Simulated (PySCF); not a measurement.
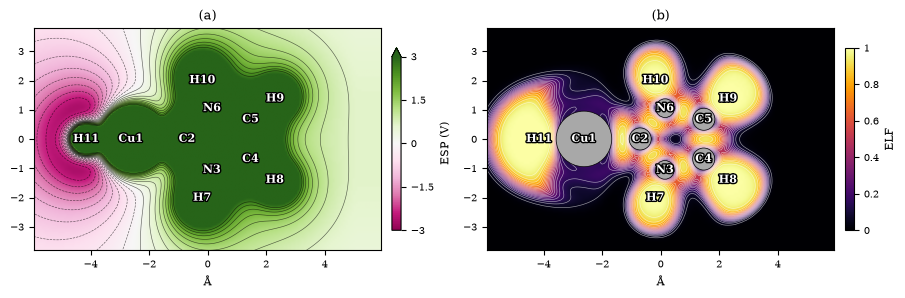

Figure 1: C3H5CuN2 (SMILES [H][Cu]<-[c-]1[nH]cc[nH+]1). (a) electrostatic potential; (b) ELF on the molecular plane. Grey discs cover the atomic cores in the ELF map.

Geometry: PBE0-D3(BJ)/def2-SVP.

Level of theory: PySCF, CAM-B3LYP/def2-SVPD, SCF density, gas phase.

The calculation's input:

```
{"job": {"kind": "uv", "xc": "CAM-B3LYP", "basis": "def2-SVPD", "ip": true, "nstates": 15}, "charge": 0, "multiplicity": 1}
Cu    -0.001786    -0.025163    -2.617729
C      0.008084    -0.014549    -0.695763
N     -0.810301     0.654116     0.149174
C     -0.513441     0.429641     1.475884
C      0.542800    -0.425306     1.479576
N      0.830819    -0.670737     0.154465
H     -1.550297     1.256242    -0.187291
H     -1.064962     0.880619     2.295614
H      1.098634    -0.865262     2.302260
H      1.571302    -1.274823    -0.177272
H     -0.012793    -0.030276    -4.148028
```

Run with:

```sh
OMP_NUM_THREADS=1 python probes_run.py task.json out
```

Q: Read the bonding off the picture.

A: The plane passes through Cu, C, N and H nuclei.
C–N (1.35 Å): the ELF peaks at about 0.90 between the atoms, as expected for localised, covalent bonding.
C–C (1.36 Å): the ELF peaks at about 0.95 between the atoms: localised, covalent bonding.
C–Cu (1.92 Å): the ELF peaks at about 0.95 in the valence shell of C, 0.6 Å from its nucleus, and is about 0.30 at the midpoint.
N–H (1.01 Å): the ELF climbs to about 1 towards the hydrogen, as it does in any bond to H; an ordinary covalent bond to hydrogen.
C–H (1.09 Å): the ELF climbs to about 1 towards the hydrogen; an ordinary covalent bond to hydrogen.
Outside the dense part of the molecule the potential is most negative (−2.7 V) near H11.

The TDDFT CAM-B3LYP/def2-SVPD run behind this (11 atoms in its input) took 63 s of wall time on one thread of Arm Neoverse V1, with a peak memory of 0.98 GiB. The host was shared with other jobs.
